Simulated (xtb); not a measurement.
# Property calculation, with input and output: TiHOF3

TiHOF3 (Ti(OH)F3), multiplicity 3, SMILES [OH][Ti]([F])([F])[F], computed with GFN1-xTB, ALPB solvent furane (xtb 6.7.1).

The geometry comes from this level: GFN2-xTB.

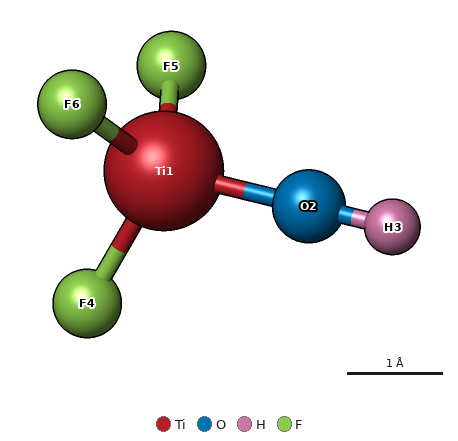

*The structure as given in the input (ball-and-stick view, seen at a tilt; atoms are numbered from 1 in the order of the input). Sticks mark near contacts.*

The input (in.coord):
```
$coord angs
    -0.0284500    -0.0565900    -0.4036200  Ti
     0.0850600     0.1691100     1.2503600  O
     0.1538900     0.3056100     2.1974600  H
     1.5174100    -0.1401800    -1.1227500  F
    -0.8757000     1.2265900    -1.1450600  F
    -0.8522100    -1.5045400    -0.7763900  F
$end
```

File xcontrol:
```
$scc
   guess=gasteiger
$end
```

Command:
```bash
xtb in.coord --gfn 1 --uhf 2 --etemp 500 --iterations 100 -I xcontrol --vfukui --alpb furane reference > in.out
```

Output:
```
* xtb version 6.7.1
   ID    Z sym.   atoms
    1   22 Ti     1
    2    8 O      2
    3    1 H      3
    4    9 F      4-6

           -------------------------------------------------
          |                Calculation Setup                |
           -------------------------------------------------

          program call               : xtb in.coord --gfn 1 --uhf 2 --etemp 500 --iterations 100 -I xcontrol --vfukui --alpb furane reference
          coordinate file            : in.coord
          omp threads                :                     1

using D3 CN
 sum q :  0.1110223D-14
 point charge moment (au)
     X       Y       Z
   0.0416   0.0831   0.6135  total (Debye):    1.577

           -------------------------------------------------
          |                 G F N 1 - x T B                 |
           -------------------------------------------------

      * Hamiltonian:
        H0-scaling (s, p, d)           1.850000    2.250000    2.000000
        zeta-weighting                 0.000000
      * Dispersion:
        s8                             2.400000
        a1                             0.630000
        a2                             5.000000
        s9                             0.000000
      * Repulsion:
        kExp                           1.500000
        rExp                           1.000000
      * Coulomb:
        alpha                          2.000000
        third order                    atomic
        anisotropic                    false
      * Halogen bond correction:
        rad-scale                      1.300000
        damping                        0.440000

      * Solvation model:               ALPB
        Solvent                        furane
        Parameter file                 internal GFN1-xTB/ALPB
        Dielectric constant                2.9400E+00
        Reference state                gsolv=reference [X=1]
        Free energy shift                  2.1342E-03 Eh       1.3392E+00 kcal/mol
        Temperature                        2.9815E+02 K
        Density                            9.3600E-01 kg/L
        Solvent mass                       6.8070E+01 g/mol
        Interaction kernel             P16
        Born radius scaling (c1)           1.3436E+00
        Born radii integrator          GBOBC
        Born offset                        0.0000E+00 a0       0.0000E+00 AA
        H-bond correction              true
        Ion screening                  false
        Surface tension                    1.0000E-05 Eh       1.5569E+01 dyn/cm
        Grid points                               230 per atom

          ...................................................
          :                      SETUP                      :
          :.................................................:
          :  # basis functions                  28          :
          :  # atomic orbitals                  27          :
          :  # shells                           13          :
          :  # electrons                        32          :
          :  # halogen bonds                     0          :
          :  max. iterations                   100          :
          :  Hamiltonian                  GFN1-xTB          :
          :  restarted?                      false          :
          :  GBSA solvation                   true          :
          :  PC potential                    false          :
          :  electronic temp.          500.0000000     K    :
          :  accuracy                    1.0000000          :
          :  -> integral cutoff          0.2500000E+02      :
          :  -> integral neglect         0.1000000E-07      :
          :  -> SCF convergence          0.1000000E-05 Eh   :
          :  -> wf. convergence          0.2000000E-04 e    :
          :  Broyden damping             0.4000000          :
          :  net charge                          0          :
          :  unpaired electrons                  2          :
          ...................................................

 iter      E             dE          RMSdq      gap      omega  full diag
   1    -22.5810432 -0.225810E+02  0.351E+01    0.00       0.0  T
   2    -18.0932046  0.448784E+01  0.181E+01    0.00       1.0  T
   3    -20.6945451 -0.260134E+01  0.150E+01    0.00       1.0  T
   4    -20.8700712 -0.175526E+00  0.124E+01    0.00       1.0  T
   5    -21.1102226 -0.240151E+00  0.105E+01    0.00       1.0  T
   6    -21.5912075 -0.480985E+00  0.748E+00    0.01       1.0  T
   7    -21.5756523  0.155551E-01  0.741E+00    0.00       1.0  T
   8    -19.7368333  0.183882E+01  0.292E+01    0.02       1.0  T
   9    -21.4695109 -0.173268E+01  0.697E+00    0.00       1.0  T
  10    -21.8981698 -0.428659E+00  0.369E+00    0.00       1.0  T
  11    -21.8212258  0.769440E-01  0.382E+00    0.01       1.0  T
  12    -20.8447866  0.976439E+00  0.892E+00    0.03       1.0  T
  13    -21.7592154 -0.914429E+00  0.369E+00    0.00       1.0  T
  14    -21.9122248 -0.153009E+00  0.246E+00    0.00       1.0  T
  15    -21.9421638 -0.299389E-01  0.201E+00    0.00       1.0  T
  16    -21.9193064  0.228573E-01  0.252E+00    0.00       1.0  T
  17    -21.9333378 -0.140313E-01  0.231E+00    0.00       1.0  T
  18    -21.9709210 -0.375833E-01  0.110E+00    0.00       1.0  T
  19    -21.9788635 -0.794253E-02  0.592E-01    0.00       1.0  T
  20    -21.9809250 -0.206145E-02  0.330E-01    0.00       1.0  T
  21    -21.9812965 -0.371523E-03  0.247E-01    0.00       1.0  T
  22    -21.9818836 -0.587098E-03  0.904E-02    0.00       1.0  T
  23    -21.9819471 -0.634738E-04  0.447E-02    0.00       1.0  T
  24    -21.9819566 -0.951723E-05  0.352E-02    0.00       1.2  T
  25    -21.9819667 -0.100923E-04  0.188E-02    0.00       2.2  T
  26    -21.9819698 -0.308807E-05  0.857E-03    0.00       4.8  T
  27    -21.9819706 -0.782664E-06  0.193E-03    0.00      21.2  T
  28    -21.9819706 -0.336765E-07  0.513E-04    0.00      79.6  T
  29    -21.9819706 -0.219866E-08  0.269E-04    0.00     151.9  T
  30    -21.9819706 -0.668436E-09  0.750E-05    0.00     544.5  T
  31    -21.9819706 -0.566125E-10  0.117E-05    0.00    3495.3  T

   *** convergence criteria satisfied after 31 iterations ***

         #    Occupation            Energy/Eh            Energy/eV
      -------------------------------------------------------------
         1        2.0000           -0.9626028             -26.1938
       ...           ...                  ...                  ...
        11        1.9980           -0.5774593             -15.7135
        12        1.9395           -0.5719614             -15.5639
        13        1.9393           -0.5719572             -15.5637
        14        1.8064           -0.5698778             -15.5072
        15        1.6597           -0.5686669             -15.4742
        16        1.6592           -0.5686636             -15.4741
        17        0.5026           -0.3396190              -9.2415 (HOMO)
        18        0.4974           -0.3395859              -9.2406 (LUMO)
        19                         -0.3105571              -8.4507
        20                         -0.3023605              -8.2276
        21                         -0.3023047              -8.2261
        22                         -0.1659024              -4.5144
       ...                                ...                  ...
        27                          0.4371928              11.8966
      -------------------------------------------------------------
                  HL-Gap            0.0000331 Eh            0.0009 eV
             Fermi-level           -0.4536107 Eh          -12.3434 eV

 transition dipole moment (au) for excitation:          16          17
     X       Y       Z
  -0.1625   0.1002   0.0078  total (au/Debye):    0.191   0.486
 dE (eV)             :    6.233
 oscillator strength :  0.78825E-02

 SCC (total)                   0 d,  0 h,  0 min,  0.006 sec
 SCC setup                      ...        0 min,  0.000 sec (  2.128%)
 Dispersion                     ...        0 min,  0.000 sec (  0.263%)
 classical contributions        ...        0 min,  0.000 sec (  0.090%)
 integral evaluation            ...        0 min,  0.001 sec ( 16.226%)
 iterations                     ...        0 min,  0.002 sec ( 39.975%)
 molecular gradient             ...        0 min,  0.001 sec ( 22.622%)
 printout                       ...        0 min,  0.001 sec ( 18.593%)

         :::::::::::::::::::::::::::::::::::::::::::::::::::::
         ::                     SUMMARY                     ::
         :::::::::::::::::::::::::::::::::::::::::::::::::::::
         :: total energy             -21.918561985829 Eh    ::
         :: total w/o Gsasa/hb       -21.918731359561 Eh    ::
         :: gradient norm              0.061054765543 Eh/a0 ::
         :: HOMO-LUMO gap              0.000899846124 eV    ::
         ::.................................................::
         :: SCC energy               -21.981970600055 Eh    ::
         :: -> electrostatic           0.129204650634 Eh    ::
         :: -> Gsolv                  -0.007591789173 Eh    ::
         ::    -> Gelec               -0.007761162905 Eh    ::
         ::    -> Gsasa               -0.001964303469 Eh    ::
         ::    -> Ghb                 -0.000000545368 Eh    ::
         ::    -> Gshift               0.002134222569 Eh    ::
         :: repulsion energy           0.064657189226 Eh    ::
         :: dispersion energy         -0.001248575000 Eh    ::
         :: halogen bond corr.         0.000000000000 Eh    ::
         :: add. restraining           0.000000000000 Eh    ::
         :: total charge               0.000000000000 e     ::
         :::::::::::::::::::::::::::::::::::::::::::::::::::::

Fukui index Calculation

Run single point for reduced species

 iter      E             dE          RMSdq      gap      omega  full diag
   1    -22.4635651 -0.224636E+02  0.204E+00    0.00       0.0  T
   2    -22.4691088 -0.554371E-02  0.108E+00    0.00       1.0  T
   3    -22.4682967  0.812127E-03  0.638E-01    0.00       1.0  T
   4    -22.4676671  0.629657E-03  0.592E-01    0.00       1.0  T
   5    -22.4710755 -0.340848E-02  0.334E-02    0.00       1.2  T
   6    -22.4710925 -0.169671E-04  0.722E-03    0.00       5.7  T
   7    -22.4710922  0.342118E-06  0.470E-03    0.00       8.7  T
   8    -22.4710925 -0.377984E-06  0.559E-04    0.00      73.0  T
   9    -22.4710925 -0.316687E-08  0.157E-05    0.00    2603.6  T
  10    -22.4710925 -0.352074E-11  0.703E-07    0.00   58074.2  T
     SCC iter.                  ...        0 min,  0.001 sec
     gradient                   ...        0 min,  0.001 sec

Run single point for oxidized species

 iter      E             dE          RMSdq      gap      omega  full diag
   1    -21.4980231 -0.214980E+02  0.388E+00    6.23       0.0  T
   2    -21.4054055  0.926176E-01  0.279E+00    4.66       1.0  T
   3    -21.4479252 -0.425197E-01  0.274E+00    6.39       1.0  T
   4    -21.5073797 -0.594544E-01  0.210E+00    5.40       1.0  T
   5    -21.5597664 -0.523867E-01  0.387E-01    5.40       1.0  T
   6    -21.5511571  0.860931E-02  0.873E-01    5.38       1.0  T
   7    -21.5605058 -0.934870E-02  0.215E-01    5.41       1.0  T
   8    -21.5593695  0.113633E-02  0.355E-01    5.40       1.0  T
   9    -21.5609851 -0.161556E-02  0.487E-02    5.41       1.0  T
  10    -21.5610075 -0.223989E-04  0.173E-02    5.41       2.4  T
  11    -21.5610102 -0.274357E-05  0.383E-03    5.41      10.7  T
  12    -21.5610103 -0.987122E-07  0.156E-03    5.41      26.1  T
  13    -21.5610103 -0.269414E-07  0.289E-04    5.41     141.4  T
  14    -21.5610103 -0.907139E-09  0.101E-04    5.41     404.4  T
  15    -21.5610103 -0.121322E-09  0.159E-05    5.41    2566.5  T
     SCC iter.                  ...        0 min,  0.001 sec
     gradient                   ...        0 min,  0.001 sec

Fukui functions:
     #        f(+)     f(-)     f(0)
     1Ti      0.135    0.488    0.312
     2O       0.132    0.093    0.112
     3H       0.084    0.081    0.082
     4F       0.216    0.113    0.165
     5F       0.216    0.113    0.165
     6F       0.216    0.113    0.165
           -------------------------------------------------
          |                Property Printout                |
           -------------------------------------------------

    * Orbital Energies and Occupations

         #    Occupation            Energy/Eh            Energy/eV
      -------------------------------------------------------------
         1        2.0000           -0.9626028             -26.1938
       ...           ...                  ...                  ...
         5        2.0000           -0.6675407             -18.1647
         6        2.0000           -0.5961603             -16.2223
         7        2.0000           -0.5900369             -16.0557
         8        2.0000           -0.5900351             -16.0557
         9        1.9999           -0.5823580             -15.8468
        10        1.9980           -0.5774659             -15.7136
        11        1.9980           -0.5774593             -15.7135
        12        1.9395           -0.5719614             -15.5639
        13        1.9393           -0.5719572             -15.5637
        14        1.8064           -0.5698778             -15.5072
        15        1.6597           -0.5686669             -15.4742
        16        1.6592           -0.5686636             -15.4741
        17        0.5026           -0.3396190              -9.2415 (HOMO)
        18        0.4974           -0.3395859              -9.2406 (LUMO)
        19                         -0.3105571              -8.4507
        20                         -0.3023605              -8.2276
        21                         -0.3023047              -8.2261
        22                         -0.1659024              -4.5144
        23                         -0.0168056              -0.4573
        24                         -0.0167562              -0.4560
        25                         -0.0064806              -0.1763
        26                          0.2498864               6.7998
        27                          0.4371928              11.8966
      -------------------------------------------------------------
                  HL-Gap            0.0000331 Eh            0.0009 eV
             Fermi-level           -0.4536107 Eh          -12.3434 eV

  Mulliken/CM5 charges         n(s)   n(p)   n(d)
     1Ti    0.76321  1.47953   0.813  0.939  1.485
     2O    -0.50821 -0.91895   1.564  4.944  0.000
     3H     0.43344  0.60178   0.567  0.000  0.000
     4F    -0.22949 -0.38749   1.750  5.480  0.000
     5F    -0.22948 -0.38744   1.750  5.480  0.000
     6F    -0.22946 -0.38742   1.750  5.480  0.000

Wiberg/Mayer (AO) data.
largest (>0.10) Wiberg bond orders for each atom

 ---------------------------------------------------------------------------
     #   Z sym  total        # sym  WBO       # sym  WBO       # sym  WBO
 ---------------------------------------------------------------------------
     1  22 Ti   3.422 --     2 O    1.088     6 F    0.770     4 F    0.770
                             5 F    0.770
     2   8 O    2.042 --     1 Ti   1.088     3 H    0.781
     3   1 H    0.807 --     2 O    0.781
     4   9 F    0.925 --     1 Ti   0.770
     5   9 F    0.925 --     1 Ti   0.770
     6   9 F    0.925 --     1 Ti   0.770
 ---------------------------------------------------------------------------

Topologies differ in total number of bonds
Writing topology from bond orders to xtbtopo.mol

 dipole moment from electron density (au)
     X       Y       Z
   0.1006   0.1994   1.4179  total (Debye):    3.648

           -------------------------------------------------
          | TOTAL ENERGY              -21.918561985829 Eh   |
          | GRADIENT NORM               0.061054765543 Eh/α |
          | HOMO-LUMO GAP               0.000899846124 eV   |
           -------------------------------------------------

------------------------------------------------------------------------
------------------------------------------------------------------------
 total:
 *  cpu-time:     0 d,  0 h,  0 min,  0.016 sec
 * ratio c/w:     0.999 speedup
 SCF:
 *  cpu-time:     0 d,  0 h,  0 min,  0.006 sec
 * ratio c/w:     0.998 speedup
```

Standard error:
```
normal termination of xtb
```

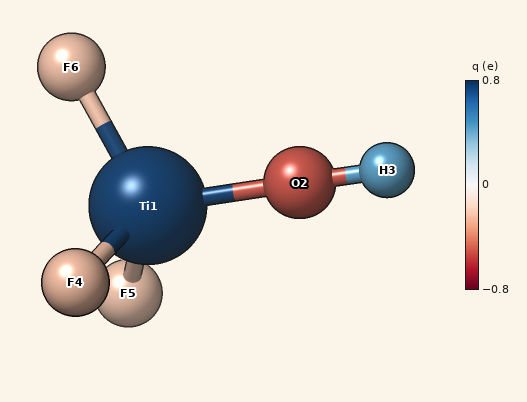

*Mulliken charges, as the colour of each atom (ball-and-stick view, seen at a tilt; atoms are numbered from 1 in the order of the input).*

By element: Ti +0.76, O −0.51, H +0.43 and F −0.23 e.

Summary:

| quantity | value |
| --- | --- |
| outcome | converged |
| electrons treated | 32 |
| total energy | −21.918562 hartree |
| dispersion energy | −0.001249 hartree |
| solvation energy | −0.007592 hartree |
| basis functions | 28 |
| dipole moment | 3.65 D |
| hardware | 1 thread of Intel Xeon (Granite Rapids), 64 GiB of memory available, shared host |
| peak memory | 0.069 GiB |

Notes:

Settings chosen away from the usual ones: method = gfn1-xtb; task = vfukui; x = {"etemp": 500, "max_iter": 100, "guess": "gasteiger"}; partner = multiplicity 3; sm = ALPB; solvent = furane.
